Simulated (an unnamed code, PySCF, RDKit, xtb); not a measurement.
# [C2H6NaO2]+: from the formula to a structure, part 2 of 3

Given the formula [C2H6NaO2]+ (charge +1) and nothing else, which arrangement of the atoms is the most stable in the gas at 298.15 K, and what are its properties?

xtb, the unnamed code and PySCF; isolated molecules. The steps go on from the part before.

**6. Relaxing the best candidates**

6 candidates are relaxed at PBE-D3(BJ)/def2-SVP (chosen among the lowest in one piece). The first, c094a:

File input.yaml:

```yaml
crystal:
  periodic: [false, false, false]
  atoms:
    - {symbol: C, position_ang: [0.796487, 2.513664, 0.056527]}
    - {symbol: C, position_ang: [1.524786, 1.385575, -0.544785]}
    - {symbol: Na, position_ang: [-0.023686, -1.161685, -1.684361]}
    - {symbol: O, position_ang: [-0.929196, -2.769653, -2.623859]}
    - {symbol: O, position_ang: [1.011259, 0.377474, -0.988810]}
    - {symbol: H, position_ang: [1.009558, 3.418904, -0.513075]}
    - {symbol: H, position_ang: [1.175853, 2.695300, 1.062007]}
    - {symbol: H, position_ang: [-0.277545, 2.332768, 0.083887]}
    - {symbol: H, position_ang: [2.622796, 1.493698, -0.580488]}
    - {symbol: H, position_ang: [-1.825034, -3.116837, -2.519975]}
    - {symbol: H, position_ang: [-0.536442, -3.368606, -3.273082]}
basis:
  gaussian: {orbitals: def2-SVP}
total_charge: 1
scf: {lower_state_search: "off"}
relax: {f_tol: 0.003}
hamiltonian: {xc: {name: PBE}, dispersion: d3bj}
```

The run is started by

```sh
$ dft run input.yaml --threads 2 --pin off --max-ram 4350MiB --events-out events.jsonl --progress --plain --runs-dir runs
```

The log of the run (excerpt; [...] marks lines left out):

```text
Warning: RAYON_NUM_THREADS=2 ignored (pool sized by the plan → 2); use --threads N
[...]
Functional definition: PBE
  name "PBE"
[...]
1125 factors; their error is unknown
[...]
mean field -10661.34865756 eV, -391.7973366438 hartree, gradient 8.0e-6 eV, S^2 0.000000; 0 other end points of the search recorded, 0 dependent functions left out
[...]
reference -10661.34872024 eV, -391.7973389473 hartree; 22, 22 occupied and 79, 79 virtual orbitals, 1125 factors
[...]
Atom 7 at    -0.231670     2.597626     0.196347 Å, force    -0.001515     0.000119     0.000353 eV/Å
Atom 8 at     2.603076     1.492729    -0.602890 Å, force     0.000763     0.000678     0.000570 eV/Å
Atom 9 at    -1.898650    -3.363789    -2.667626 Å, force     0.001089    -0.000974    -0.001156 eV/Å
Atom 10 at    -0.541434    -3.707417    -3.305566 Å, force    -0.001644    -0.000364     0.000756 eV/Å
Dipole moment:    -0.287515    -0.717919    -0.359005 e Å
Checks for a lower state left out: stability, starts, cluster_reference, orbital_swaps, neighbouring_geometries, increment
```

Wall time 20 s (2 threads of Arm Neoverse V2, shared host).

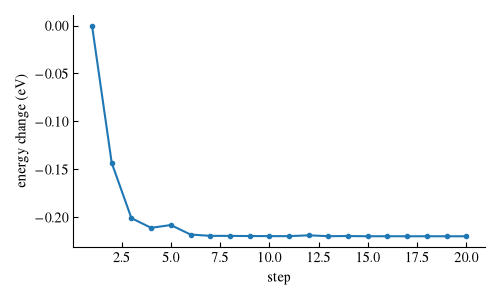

Energy along the run, all evaluated steps.

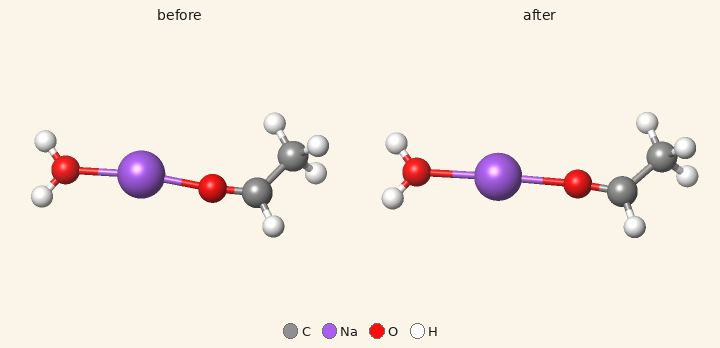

Before and after, at one scale.

After the run. Bond lengths: C1–C2 1.484 Å, Na3–O4 2.216 Å, C2–O5 1.232 Å, Na3–O5 2.174 Å, C1–H6 1.112 Å, C1–H7 1.112 Å, C1–H8 1.105 Å, C2–H9 1.125 Å, O4–H10 0.976 Å, O4–H11 0.976 Å. Some angles: C1–C2–O5 124.8°, O4–Na3–O5 177.9°, C2–O5–Na3 175.0°, C1–C2–H9 116.2°, O5–C2–H9 118.9°, C2–C1–H6 109.0°, C2–C1–H7 109.0°, C2–C1–H8 112.4°, Na3–O4–H10 128.1°, Na3–O4–H11 127.9°.

**7. The relaxed candidates**

| label | spin | r2SCAN-D4/def2-SVP (kcal/mol) | PBE-D3(BJ)/def2-SVP, relaxed (kcal/mol) | time | note |
| --- | --- | --- | --- | --- | --- |
| c094a | singlet | 0.0 | 0.0 | 20 s |  |
| c461c | singlet | 4.5 | 4.9 | 11 s |  |
| c579d | singlet | 12.4 | 10.1 | 18 s | rearranged to [CH2]1[CH2][OH][Na][OH]1 ‡ |
| c579b | singlet | 12.7 | 10.1 | 11 s | same minimum as c579d |
| c090ar | singlet | 14.8 | 18.3 | 17 s |  |
| c514a | singlet | 18.7 | 20.0 | 8.1 s |  |

‡ marks the bonded skeleton alone, with all bonds drawn single: no Lewis structure was assigned that passes a check against the bond lengths.

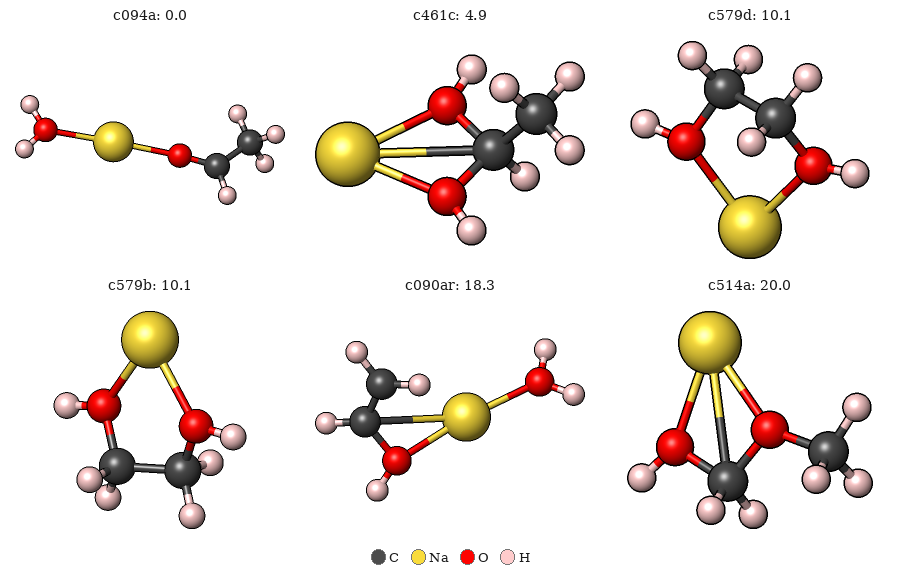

The relaxed structures, with energies at PBE-D3(BJ)/def2-SVP in kcal/mol.

**8. Vibrations and thermal terms**

The lowest few in one piece go on as finalists (c090ar, c514a drop out). Harmonic vibrations at PBE-D3(BJ)/def2-SVP test each finalist and give the zero-point energy and the thermal terms. The first, c094a:

File input.yaml:

```yaml
crystal:
  periodic: [false, false, false]
  atoms:
    - {symbol: C, position_ang: [0.870413, 2.664326, 0.150840]}
    - {symbol: C, position_ang: [1.481472, 1.490305, -0.520631]}
    - {symbol: Na, position_ang: [-0.091590, -1.220559, -1.844510]}
    - {symbol: O, position_ang: [-0.980104, -3.041114, -2.742474]}
    - {symbol: O, position_ang: [0.852442, 0.537253, -0.982163]}
    - {symbol: H, position_ang: [1.185296, 3.589916, -0.379971]}
    - {symbol: H, position_ang: [1.299586, 2.761327, 1.172631]}
    - {symbol: H, position_ang: [-0.231670, 2.597626, 0.196347]}
    - {symbol: H, position_ang: [2.603076, 1.492729, -0.602890]}
    - {symbol: H, position_ang: [-1.898650, -3.363789, -2.667626]}
    - {symbol: H, position_ang: [-0.541434, -3.707417, -3.305566]}
basis:
  gaussian:
    orbitals: def2-SVP
total_charge: 1
hamiltonian:
  xc: pbe
  dispersion: d3bj
scf:
  lower_state_search: "off"
phonons: {}
```

The run is started by

```sh
$ dft run input.yaml --threads 2 --pin off --max-ram 4350MiB --events-out events.jsonl --progress --plain --runs-dir runs
```

The log of the run (excerpt; [...] marks lines left out):

```text
Warning: RAYON_NUM_THREADS=2 ignored (pool sized by the plan → 2); use --threads N
[... 2 set-up lines as earlier in the session ...]
[...]
1125 factors; their error is unknown
[...]
mean field -10661.57459993 eV, -391.8056398728 hartree, gradient 5.2e-6 eV, S^2 0.000000; 0 other end points of the search recorded, 0 dependent functions left out
[...]
reference -10661.57466284 eV, -391.8056421844 hartree; 22, 22 occupied and 79, 79 virtual orbitals, 1125 factors
[...]
Atom 10 at    -0.541434    -3.707417    -3.305566 Å, force    -0.001646    -0.000350     0.000758 eV/Å
Dipole moment:    -0.287515    -0.717920    -0.359006 e Å
Vibrations: 24.78 31.18 34.34 66.57 104.16 172.15 201.84 313.52 359.71 416.84 507.11 736.13 894.05 1087.23 1110.61 1299.05 1362.18 1372.76 1392.64 1617.50 1747.41 2899.16 2967.18 3038.01 3116.22 3699.85 3775.54 cm⁻¹, zero-point energy 2.129287 eV
Checks for a lower state left out: stability, starts, cluster_reference, orbital_swaps, neighbouring_geometries, increment
```

Wall time 55 s (2 threads of Arm Neoverse V2, shared host).

**9. Thermal terms of the finalists**

At 298.15 K and 1 atm, ideal gas, rigid rotor and harmonic oscillator:

| label | SMILES | spin | point group | lowest mode (cm⁻¹) | zero-point (kcal/mol) | G − E (kcal/mol) |
| --- | --- | --- | --- | --- | --- | --- |
| c094a | [CH3][CH][O][Na][OH2] ‡ | singlet | C1 | 25 | 49.1 | 25.5 |
| c461c | [CH3][CH]1[OH][Na][OH]1 ‡ | singlet | Cs | 34 | 52.1 | 32.2 |
| c579d | [CH2]1[CH2][OH][Na][OH]1 ‡ | singlet | C2 | 90 | 53.3 | 34.4 |

Chiral structures get −RT ln 2 for their mirror image.

‡ marks the bonded skeleton alone, with all bonds drawn single: no Lewis structure was assigned that passes a check against the bond lengths.

**10. Energies at the top level**

Single points at CCSD(T)/def2-SVP + MP2/def2-TZVPP - MP2/def2-SVP on the refined geometries decide the order.

c094a, CCSD(T)/def2-SVP:

input.yaml: that of step 8 with these lines changed.

```diff
@@ -15,10 +15,4 @@
 basis:
-  gaussian:
-    orbitals: def2-SVP
+  gaussian: {orbitals: def2-SVP}
 total_charge: 1
-hamiltonian:
-  xc: pbe
-  dispersion: d3bj
-scf:
-  lower_state_search: "off"
-phonons: {}
+correlation: {method: ccsd_t, frozen_orbitals: {Na: 1, O: 1, C: 1, H: 0}}
```

The run is started by

```sh
$ dft run input.yaml --threads 2 --pin off --max-ram 4350MiB --events-out events.jsonl --progress --plain --runs-dir runs
```

The log of the run (excerpt; [...] marks lines left out):

```text
Warning: RAYON_NUM_THREADS=2 ignored (pool sized by the plan → 2); use --threads N
Functional definition: HF
  name "HF"
[...]
997 factors; integrals over basis functions are off by at most 1.4e-3 eV
[...]
mean field -10625.14290047 eV, -390.4667996116 hartree, gradient 1.2e-6 eV, S^2 0.000000; 0 other end points of the search recorded, 0 dependent functions left out
5 core orbitals not correlated: weight in the atoms' cores, before any rotation towards them, 1.000 or more for the frozen orbitals, at most 0.000 for the correlated occupied ones
reference -10625.14290047 eV, -390.4667996116 hartree; 17, 17 occupied and 79, 79 virtual orbitals, 997 factors
second order -17.96165693 eV of doubles, -0.00000000 eV of singles
cycle   1  -18.37011048 eV  change   -4.1e-1 eV  update   1.0e-1
[...]
cycle  10  -18.96458229 eV  change    7.0e-7 eV  update   8.0e-6
perturbative correction -0.48695221 eV, -0.0178951636 hartree
Total energy: -10644.59443496 eV, -391.1816303195 hartree
```

Wall time 8.7 s (2 threads of Arm Neoverse V2, shared host).

**11. c094a at MP2/def2-TZVPP**

input.yaml: that of step 10 with these lines changed.

```diff
@@ -15,4 +15,9 @@
 basis:
-  gaussian: {orbitals: def2-SVP}
+  gaussian:
+    orbitals: def2-TZVPP
 total_charge: 1
-correlation: {method: ccsd_t, frozen_orbitals: {Na: 1, O: 1, C: 1, H: 0}}
+magnetization:
+  spin_polarized: false
+correlation:
+  method: mp2
+  frozen_orbitals: {Na: 1, O: 1, C: 1, H: 0}
```

The run is started by

```sh
$ dft run input.yaml --threads 2 --pin off --max-ram 4350MiB --events-out events.jsonl --progress --plain --runs-dir runs
```

The log of the run (excerpt; [...] marks lines left out):

```text
Warning: RAYON_NUM_THREADS=2 ignored (pool sized by the plan → 2); use --threads N
[... 2 set-up lines as earlier in the session ...]
[...]
1539 factors; integrals over basis functions are off by at most 1.1e-3 eV
[...]
mean field -10634.01517724 eV, -390.7928497693 hartree, gradient 2.8e-6 eV, S^2 0.000000; 0 other end points of the search recorded, 0 dependent functions left out
5 core orbitals not correlated: weight in the atoms' cores, before any rotation towards them, 1.000 or more for the frozen orbitals, at most 0.000 for the correlated occupied ones
reference -10634.01517724 eV, -390.7928497693 hartree; 17, 17 occupied and 218, 218 virtual orbitals, 1539 factors
second order -26.81026896 eV of doubles, -0.00000000 eV of singles
Total energy: -10660.82544620 eV, -391.7781089810 hartree
```

Wall time 3.6 s (2 threads of Arm Neoverse V2, shared host).

**12. c461c at CCSD(T)/def2-SVP**

File input.yaml:

```yaml
basis:
  gaussian:
    orbitals: def2-SVP
crystal:
  periodic: [false, false, false]
  atoms:
    - {symbol: C, position_ang: [-0.070164, 0.263129, 0.100736]}
    - {symbol: C, position_ang: [0.613359, -0.004782, -1.223518]}
    - {symbol: Na, position_ang: [0.902623, 1.810571, -3.455325]}
    - {symbol: O, position_ang: [1.649644, 0.937418, -1.512476]}
    - {symbol: O, position_ang: [-0.246100, 0.215956, -2.345043]}
    - {symbol: H, position_ang: [-0.474808, 1.293790, 0.128875]}
    - {symbol: H, position_ang: [-0.898032, -0.455656, 0.266195]}
    - {symbol: H, position_ang: [0.639959, 0.129572, 0.941756]}
    - {symbol: H, position_ang: [1.028033, -1.040662, -1.270203]}
    - {symbol: H, position_ang: [2.324867, 0.919385, -0.808359]}
    - {symbol: H, position_ang: [-1.029355, -0.362894, -2.286084]}
total_charge: 1
correlation:
  method: ccsd_t
  frozen_orbitals: {Na: 1, O: 1, C: 1, H: 0}
```

The run is started by

```sh
$ dft run input.yaml --threads 2 --pin off --max-ram 4350MiB --events-out events.jsonl --progress --plain --runs-dir runs
```

The log of the run (excerpt; [...] marks lines left out):

```text
Warning: RAYON_NUM_THREADS=2 ignored (pool sized by the plan → 2); use --threads N
[... 2 set-up lines as earlier in the session ...]
[...]
998 factors; integrals over basis functions are off by at most 1.5e-3 eV
[...]
mean field -10624.74836010 eV, -390.4523005205 hartree, gradient 1.3e-6 eV, S^2 0.000000; 0 other end points of the search recorded, 0 dependent functions left out
5 core orbitals not correlated: weight in the atoms' cores, before any rotation towards them, 1.000 or more for the frozen orbitals, at most 0.000 for the correlated occupied ones
reference -10624.74836010 eV, -390.4523005205 hartree; 17, 17 occupied and 79, 79 virtual orbitals, 998 factors
second order -18.04339974 eV of doubles, -0.00000000 eV of singles
cycle   1  -18.53835674 eV  change   -4.9e-1 eV  update   8.4e-2
[...]
cycle   8  -19.05125091 eV  change    3.2e-5 eV  update   2.2e-5
perturbative correction -0.46691597 eV, -0.0171588453 hartree
Total energy: -10644.26652697 eV, -391.1695799232 hartree
```

Wall time 8.1 s (2 threads of Arm Neoverse V2, shared host).

**13. The ranking**

Energies in kcal/mol from c094a; G adds the thermal terms to the CCSD(T)/def2-SVP + MP2/def2-TZVPP - MP2/def2-SVP energy.

| label | SMILES | spin | PBE-D3(BJ)/def2-SVP | HF/def2-SVP | MP2/def2-SVP | CCSD(T)/def2-SVP + MP2/def2-TZVPP - MP2/def2-SVP | G | share at equilibrium | T1 |
| --- | --- | --- | --- | --- | --- | --- | --- | --- | --- |
| c094a | [CH3][CH][O][Na][OH2] ‡ | singlet | 0.0 | 0.0 | 0.0 | 0.0 | 0.0 | 100.0 % | 0.013 |
| c461c | [CH3][CH]1[OH][Na][OH]1 ‡ | singlet | 4.9 | 9.1 | 7.2 | 5.3 | 12.1 | < 0.1 % | 0.008 |
| c579d | [CH2]1[CH2][OH][Na][OH]1 ‡ | singlet | 10.1 | 13.5 | 12.7 | 10.2 | 19.2 | < 0.1 % | 0.008 |

‡ marks the bonded skeleton alone, with all bonds drawn single: no Lewis structure was assigned that passes a check against the bond lengths.

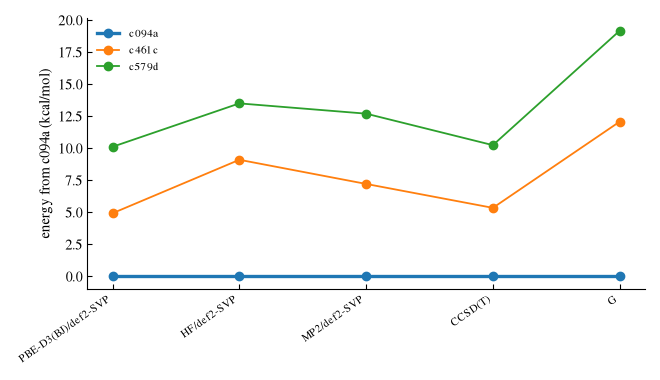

The finalists at each level, measured from c094a.

Lowest found: c094a, `[CH3][CH][O][Na][OH2]` ‡, a singlet of point group C1. Bond lengths: C1–C2 1.484 Å, Na3–O4 2.216 Å, C2–O5 1.232 Å, Na3–O5 2.174 Å, C1–H6 1.112 Å, C1–H7 1.112 Å, C1–H8 1.105 Å, C2–H9 1.125 Å, O4–H10 0.976 Å, O4–H11 0.976 Å. Some angles: C1–C2–O5 124.8°, O4–Na3–O5 177.9°, C2–O5–Na3 175.0°, C1–C2–H9 116.2°, O5–C2–H9 118.9°, C2–C1–H6 109.0°, C2–C1–H7 109.0°, C2–C1–H8 112.4°, Na3–O4–H10 128.1°, Na3–O4–H11 127.9°.

```xyz
11

C     0.8704    2.6643    0.1508
C     1.4815    1.4903   -0.5206
Na   -0.0916   -1.2206   -1.8445
O    -0.9801   -3.0411   -2.7425
O     0.8524    0.5373   -0.9822
H     1.1853    3.5899   -0.3800
H     1.2996    2.7613    1.1726
H    -0.2317    2.5976    0.1963
H     2.6031    1.4927   -0.6029
H    -1.8986   -3.3638   -2.6676
H    -0.5414   -3.7074   -3.3056
```

‡ marks the bonded skeleton alone, with all bonds drawn single: no Lewis structure was assigned that passes a check against the bond lengths.

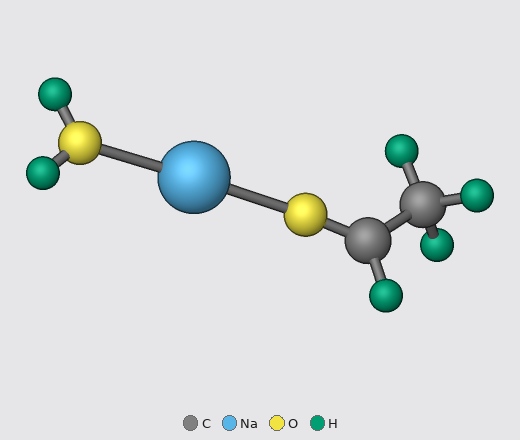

The lowest structure found, seen from a chosen angle (carbon grey, sodium blue, oxygen yellow, hydrogen teal).

(Part 2 of 3 ends here.)
